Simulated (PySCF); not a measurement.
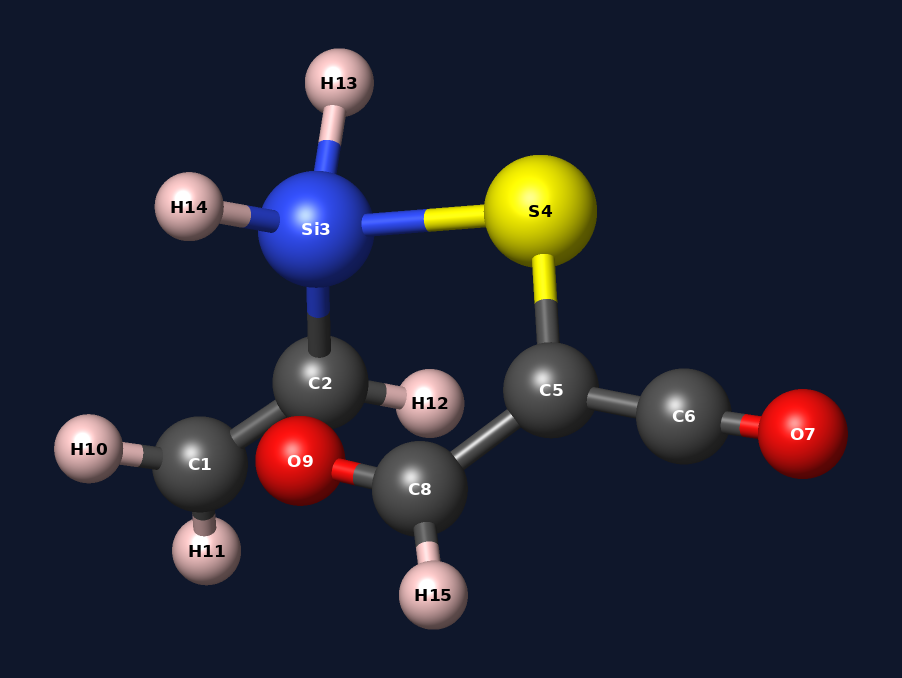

Every bond is drawn as one stick. Computed geometry: GFN2-xTB optimisation. No frequency run is at hand to confirm it as a minimum. Level of theory: PBE0/pcSseg-1 (PySCF 2.14.0).

Question. Which bond has the highest Mayer bond order?

Answer. C6–O7, 2.20, at a length of 1.153 Å.

List the Mayer bond orders of C1–C2, C1–H10, C1–H11, C2–Si3, C2–H12, Si3–S4, Si3–H13, Si3–H14, S4–C5, C5–C6, C5–C8, C6–O7, C8–O9, C8–H15.

```csv
bond,Mayer order,length (Å)
C1–C2,2.00,1.322
C1–H10,0.95,1.077
C1–H11,0.95,1.080
C2–Si3,0.89,1.880
C2–H12,0.94,1.086
Si3–S4,0.81,2.207
Si3–H13,0.91,1.476
Si3–H14,0.94,1.452
S4–C5,1.03,1.794
C5–C6,1.53,1.313
C5–C8,1.07,1.429
C6–O7,2.20,1.153
C8–O9,1.78,1.215
C8–H15,0.96,1.099
```

The geometry is semi-empirical. Around Si such bond lengths and angles can be off by a tenth of an ångström or more and by several degrees, and values that hang on the shape move with them.

Time and hardware: the PBE0/pcSseg-1 NMR shielding run behind this (15 atoms in its input) needed 40 s (wall time) on one thread of Arm Neoverse V1, with a peak memory of 0.88 GiB. The host was shared with other jobs, which can slow a run.
